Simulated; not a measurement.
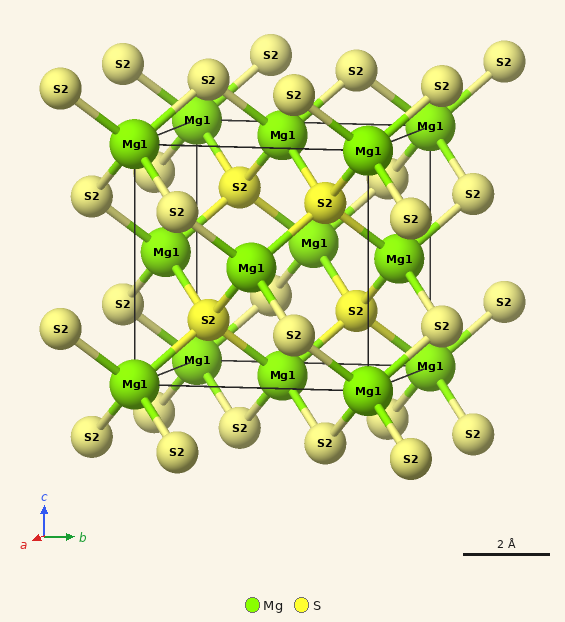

Fig. 1: The structure (ball-and-stick view of the cell 4 times as large as that of the calculation, set on its symmetry axes, seen slightly off an axis; neighbours outside the cell are drawn fainter; atoms are numbered from 1 in the order of the input). An atom can appear more than once, as a periodic image. Near neighbours in the periodic cell (some may lie outside the picture): Mg has 4 S at 2.45 Å; S has 4 Mg at 2.45 Å.

**Single-point calculation of MgS**

System: MgS (F-43m, 2 atoms in the cell).
Method: DFT, r2SCAN, plane waves, PAW, no spin polarisation.

The structure was built on a prototype by a generator. Some settings of this run were made unusual or wrong on purpose. The geometry comes from this level: r2SCAN. Figures and captions count atoms from 1; the log counts them from 0 in places.

The input:
```yaml
crystal:
  lattice:
    - [0.0, 2.8308768389, 2.8308768389]
    - [2.8308768389, 0.0, 2.8308768389]
    - [2.8308768389, 2.8308768389, 0.0]
  atoms:
    - { symbol: Mg, position: [0.0, 0.0, 0.0] }
    - { symbol: S, position: [0.25, 0.25, 0.25] }
kpoints:
  mp_grid: { grid: [4, 4, 4] }
hamiltonian:
  xc: r2scan
scf:
  occupations: { method: fixed }
output:
  optics:
    e_range: [0.5, 6]
    de: 0.2
    sigma: 5
    scissors: 1.5
    scheme: gaussian
    bands: { spectra_wanted_up_to: 6 }
```

Command:
```bash
dft run input.yaml --threads 4 --pin off --max-ram 3686MiB --backend cpu --events-out ev --progress --plain --runs-dir out
```

What the program printed:
```
Engine: dft, aarch64-unknown-linux-gnu
Pseudopotentials: kind: paw
Pseudopotential: Mg, paw, valence charge 10, recommended cutoff 500 eV (meta_gga), Mg.paw
Pseudopotential: S, paw, valence charge 6, recommended cutoff 500 eV (meta_gga), S.paw
Functional definition: r2SCAN
  parameter k0 = 0.174
  parameter k1 = 0.065
  parameter a1 = 4.9479
  exchange = r2scan_x(k0 = k0, k1 = k1, a1 = a1)
  correlation = r2scan_c
Crystal: 2 atoms, lattice volume = 45.373 Å³
Basis set: ecut = 500 eV, 1139 PW (Γ), exchange–correlation on 120×120×120 points (64 copies of the dense FFT grid, shifted against one another)
Bands: 12, of which v1, the nominal top of the filled ones, is band 8 counted from 1 (7 counted from 0)
Symmetry: 24 space group operations
Space group: F-43m (ITA 216), of the structure as read, at distance tolerance 3.6e-5 Å
k-points: 8 of 64 (time reversal used)
Non-local potential: Mg, projectors of the file, l = 0: 3, l = 1: 2, l = 2: 1
Non-local potential: S, projectors of the file, l = 0: 2, l = 1: 2, l = 2: 2
PAW form: soft (Blöchl's): semilocal exchange-correlation on the pseudo side does not see the compensation charge
PAW frozen core: Mg, regenerated for the run's functional (the file was generated under x = pbe(κ = 0.804, μ = 0.2195149727645171), c = pbe(β = 0.06672455060314922))
PAW frozen core: S, regenerated for the run's functional (the file was generated under x = pbe(κ = 0.804, μ = 0.2195149727645171), c = pbe(β = 0.06672455060314922))
PAW one-centre angular grid: Mg, 302 points (default); XC on 224 Gauss nodes
PAW one-centre angular grid: S, 302 points (default); XC on 160 Gauss nodes
Initial density: superposition of atomic densities (neutral atoms: chi_scale 0, normalization atom), corrected by the library's trained network
Initial wavefunctions: pseudopotential atomic-orbital guess
Functional: x = r2scan, c = r2scan; τ floored in thin density (d = 2e-4 eV/Å³)
SCF iter   1: F=—  HF=-2835.474473 eV  |F-HF|=—  |Δ(HF+E_count)|=         —  Δρ=6.17e-3  dr2=6.68e-3  dr2_τ=7.17e-3  ethr=1.77e-3  ⟨swp⟩=4.5  Hψ=538  notcnv=0  defer=12
preconditioner: auto → none  [insulator: Δε(μ)=4.112 eV  Ē_g=11.903 eV  n_scr=14 (ndim 8)  ℏωp=15.6 eV  f_vac=0.019  ε∞_Penn≈2.7]
SCF iter   2: F=—  HF=-2835.501101 eV  |F-HF|=—  |Δ(HF+E_count)|=   2.66e-2  Δρ=2.44e-3  dr2=1.72e-3  dr2_τ=4.49e-5  ethr=4.17e-5  ⟨swp⟩=2.4  Hψ=248  notcnv=0  defer=13
SCF iter   3: F=—  HF=-2835.501336 eV  |F-HF|=—  |Δ(HF+E_count)|=   2.35e-4  Δρ=5.56e-4  dr2=9.64e-5  dr2_τ=6.29e-6  ethr=1.07e-5  ⟨swp⟩=3.0  Hψ=179  notcnv=0  defer=13
SCF iter   4: F=—  HF=-2835.501331 eV  |F-HF|=—  |Δ(HF+E_count)|=   5.35e-6  Δρ=9.49e-5  dr2=3.44e-6  dr2_τ=7.76e-7  ethr=6.03e-7  ⟨swp⟩=2.0  Hψ=132  notcnv=0  defer=12
SCF iter   5: F=—  HF=-2835.501327 eV  |F-HF|=—  |Δ(HF+E_count)|=   3.85e-6  Δρ=2.04e-5  dr2=1.01e-7  dr2_τ=4.76e-9  ethr=2.15e-8  ⟨swp⟩=2.1  Hψ=132  notcnv=0
SCF iter   6: F=—  HF=-2835.501327 eV  |F-HF|=—  |Δ(HF+E_count)|=   6.22e-8  Δρ=2.09e-6  dr2=2.75e-9  dr2_τ=1.18e-10  ethr=6.30e-10  ⟨swp⟩=2.2  Hψ=155  notcnv=0
SCF iter   7: F=-2835.501327 eV  HF=-2835.501327 eV  |F-HF|=5.46e-12  |Δ(HF+E_count)|=  3.01e-10  Δρ=1.01e-7  dr2=2.89e-12  dr2_τ=4.30e-13  ethr=1.00e-12  ⟨swp⟩=3.0  Hψ=464  notcnv=0
SCF 1 converged in 7 iterations: F = -2835.501327 eV  dr2 = 2.89e-12
  greatest PAW one-centre occupation: 1.000 electrons in one spin orbital (limit 2), on the Mg atom at site 0 (counted from 0), in its partial waves of l = 0
```

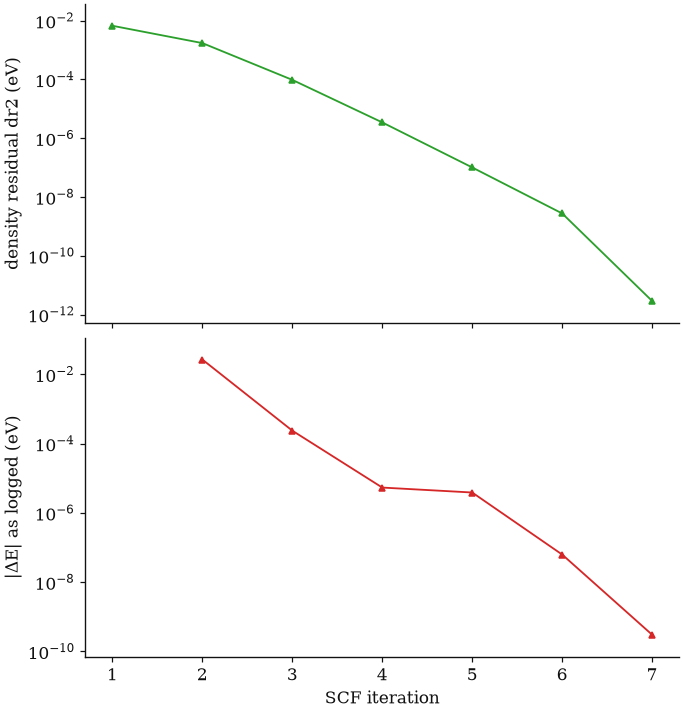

Fig. 2: Convergence of the self-consistent field: density residual dr2 and size of the energy change against the SCF iteration. The residual falls at every step.

```
NSCF: frozen V_eff on 8 k-points
Optics k sum: 0 of 8 k-points
Optics k sum: 1 of 8 k-points
Optics k sum: 2 of 8 k-points
Optics k sum: 3 of 8 k-points
Optics k sum: 4 of 8 k-points
Optics k sum: 5 of 8 k-points
Optics k sum: 6 of 8 k-points
Optics k sum: 7 of 8 k-points
Optics k sum: 8 of 8 k-points
Optics k sum: 0 of 8 k-points
Optics k sum: 1 of 8 k-points
Optics k sum: 2 of 8 k-points
Optics k sum: 3 of 8 k-points
Optics k sum: 4 of 8 k-points
Optics k sum: 5 of 8 k-points
Optics k sum: 6 of 8 k-points
Optics k sum: 7 of 8 k-points
Optics k sum: 8 of 8 k-points
NSCF: frozen V_eff on 1 k-points
output.optics: what the bands over the 29 summed would add to eps1, eps2 and the energy-loss function is held between a lower and an upper bound (2 Lanczos steps). eps1, eps2 and their loss function (loss_summed_bands) are given on every row as the summed bands alone make them. Along an axis, on a row where the two bounds hold the loss function to about 1 % of the greater of itself and 0.5 % of |1/eps|, its cell (loss_completed) is given, with the completed eps1 and eps2 that it is formed of (a cell that is left empty reads nan in the table and null in the record). The two bounds hold it so along every axis on all 28 rows up to 6.000 eV. The run works to bound the rows up to 6.000 eV and no higher ones: a peak of the loss function over that energy may be left empty with no warning. To have the run work for it, set output.optics.bands.spectra_wanted_up_to to a higher energy. perfect_screening_sum, loss_f_sum_n_eff and, beside carriers, perfect_screening_limit are those of loss_summed_bands: over the bounded function the two sums would run over rows that are not all bounded, and lack what the bands left out lay past the top of the energy grid. Bounded is said of the bands left out alone, which are those that the basis at basis.ecutwfc holds: it says nothing of that cutoff, of the k-point mesh, of what the sum inside its cells errs by (eps2_relative_error), of the factors of all_electron_strengths, nor of how far the SCF is converged. The bands left out are taken at the k-points, and what their mean over the points' cells stands off that by is in neither bound: the run's estimate of it, which the test of a row counts in, is 0.00 % of |eps| at the most among the values given; where the mean stood off by over 0.5 % the points' spread read 0.1 to 3 times that
SCF converged after 7 iterations
Free energy (F): -2835.501327 eV
Harris-Foulkes:  -2835.501327 eV  (|F-HF|=5.46e-12)
Internal energy: -2835.501327 eV  (E = F + TS)
E sigma→0 (E₀):  -2835.501327 eV
Fermi energy:    2.846918 eV
--- Per-component energies (eV) ---
  E_band       = -387.507938
  E_kinetic    = 183.543004
  E_local      = -1884.967422  (includes V_loc(G=0)·N_el)
  E_nonlocal   = 123.703490
  E_hartree    = 683.477888
  E_xc         = -119.985729
  E_vxc        = -135.401037  (∫ρ·V_xc dr)
  E_paw        = -905.829714  (= ΣΔE_a)
  E_vpaw       = -48.454821  (= ΣTr[D̂ρ^β])
  E_aug_tail   = -0.000000  (compensation charges beyond the density's cutoff)
  E_vtau       = 7.113041  (kinetic-family band-sum trace: ∫τ·v_τ [+ j·A + Jᵃ·Aᵃ] dr)
  E_ewald      = -915.306869
  E_core_change = -0.135975  (= ΣΔE_core)
  E_smearing   = -0.000000  (= −TS)
  E_closure    = -0.000000  (closes the sum)
  Σ components = -2835.501327   (vs F -2835.501327, Δ=0.00e0)
--- Band table (eV; the first three rows and the last of 8) ---
  k-point 0: bands = ["-73.6818", "-38.7830", "-38.7830", "-38.7830", "-8.8915", "2.8469", "2.8469", "2.8469", "6.9842", "11.4228", "11.4228", "11.4228"]
  k-point 1: bands = ["-73.6817", "-38.7844", "-38.7832", "-38.7832", "-8.5673", "1.0109", "2.6727", "2.6727", "8.4917", "11.3024", "11.6132", "11.6132"]
  k-point 2: bands = ["-73.6817", "-38.7858", "-38.7835", "-38.7835", "-8.1890", "-0.2990", "2.5176", "2.5176", "8.6434", "11.0363", "11.0363", "12.1096"]
  k-point 7: bands = ["-73.6816", "-38.7852", "-38.7846", "-38.7841", "-7.9524", "0.5778", "0.9837", "1.5181", "8.8236", "11.5490", "11.6180", "12.0643"]
```

File optics_head.txt:
```
# E[eV]	eps2_xx	eps2_yy	eps2_zz	eps2_xy	eps2_xz	eps2_yz	eps1_xx	eps1_yy	eps1_zz	eps1_xy	eps1_xz	eps1_yz	loss_summed_bands_xx	loss_summed_bands_yy	loss_summed_bands_zz	eps1_completed_xx	eps1_completed_yy	eps1_completed_zz	eps2_completed_xx	eps2_completed_yy	eps2_completed_zz	loss_completed_xx	loss_co
# format = dft-optics/6
# eps_inf(xx yy zz) = 4.076014 4.076014 4.076014
# eps_inf_bands = all
# eps_inf_summed_bands(xx yy zz) = 4.053735 4.053735 4.053735
# eps_inf_completed(xx yy zz) = 4.076014 4.076014 4.076014
# k_sum = mesh_cells
# eps2_relative_error = 0.0003
# eps_inf_relative_error = 0.0070
# f_sum_n_eff(xx yy zz) = 8.638962 8.638962 8.638962 of n_electrons = 16.000000
# f_sum_n_eff_momentum_only(xx yy zz) = 8.778295 8.778295 8.778295
# loss_f_sum_n_eff(xx yy zz) = 9.881576 9.881576 9.881576
# perfect_screening_sum(xx yy zz) = 0.753314 0.753314 0.753314
# perfect_screening_sum_on_rows(xx yy zz) = 0.753314 0.753314 0.753314
# the maxima of the summed bands' own loss function (the loss_summed_bands columns) are measured between the rows too: peak_sampling_summed_bands says what part of their heights the rows count for, and missed_extrema_summed_bands lists those of which they count for under four fifths, the half width
# peak_sampling_summed_bands_xx(least_part_sampled least_sampled_at_ev n_extrema n_missed) = none
# peak_sampling_summed_bands_yy(least_part_sampled least_sampled_at_ev n_extrema n_missed) = none
# peak_sampling_summed_bands_zz(least_part_sampled least_sampled_at_ev n_extrema n_missed) = none
# peak_sampling_completed and missed_extrema_completed say the same of the loss function that is bounded in the bands left out (the loss_completed columns), of its maxima between two points that are bounded alone
# peak_sampling_completed_xx(least_part_sampled least_sampled_at_ev n_extrema n_missed) = none
# peak_sampling_completed_yy(least_part_sampled least_sampled_at_ev n_extrema n_missed) = none
# peak_sampling_completed_zz(least_part_sampled least_sampled_at_ev n_extrema n_missed) = none
# n_bands = 29
# n_bands_set_by = photon_energy
# the loss_summed_bands columns' heights are not shown to be converged in n_bands (drawn for output.optics.bands)
# valid_up_to_ev = 17.114078
# least_direct_gap_ev = 4.137283e0 at k(fractional) = 0.000000 0.000000 0.000000, k_point = 0, channel = 0, bands = 7 8 (counted from 0)
# evaluated_top_ev = 137.400000
# all_electron_strengths = true
# band_completion = completed
# the eps1, eps2 and loss_summed_bands columns, and eps_inf_summed_bands or eps1_interband_at_0, are the summed bands' own on every row. eps_inf is eps_inf_completed where that is given along all three axes. loss_summed_bands is the loss function of that eps1 and eps2 (beside carriers the total's).
# response = whole
# tolerance = 0.01
# method = lanczos_chains
# lanczos_steps = 2
# chains_run = together
# ended_by = wanted_rows_settled
# boundable_up_to_ev = 17.114078
# wanted_up_to_ev = 6.000000
# the run works to bound the rows up to wanted_up_to_ev and no higher ones, so that a peak of the completed columns over that energy may read nan with no warning: a higher spectra_wanted_up_to under output.optics.bands (a deck at auto types it in the place of auto) has the run work for it too
# change_inside_cells = 0.0000 (estimated)
# the bands left out are taken at the k-points, and what their mean over the points' cells stands off that by is in neither bound: this much, as a part of |eps| at the most among the values given, which the test of a row counts in (under method = linear_solves it holds an estimate of how far a sum a
# bound_at_0(xx yy zz) = bounded bounded bounded
# rows_by_bound_xx(bounded bounds_too_wide limited_by_band_error limited_by_mesh_spread above_boundable_range not_finite) = 28 0 0 0 0 0
# rows_by_bound_yy(bounded bounds_too_wide limited_by_band_error limited_by_mesh_spread above_boundable_range not_finite) = 28 0 0 0 0 0
# rows_by_bound_zz(bounded bounds_too_wide limited_by_band_error limited_by_mesh_spread above_boundable_range not_finite) = 28 0 0 0 0 0
# bounded_ranges_ev_xx = 0.600000-6.000000
# bounded_ranges_ev_yy = 0.600000-6.000000
# bounded_ranges_ev_zz = 0.600000-6.000000
```

What the run reported:

- outcome: converged
- space group (tolerance 0.01 Å): F-43m (216)
- electrons treated: 16
- free energy: −2835.5013 eV
- Fermi energy: 2.847 eV
- gap on the k-point mesh: 4.14 eV
- hardware: 4 threads of Arm Neoverse V2, 24 GiB of memory available, shared host
- wall time: 2.7 s (CPU time 8.4 s)
- peak memory: 0.41 GiB

Diagnosis:

Some settings of this run were drawn to be unusual or wrong. It converged; results that depend on the unusual settings are not reference values.
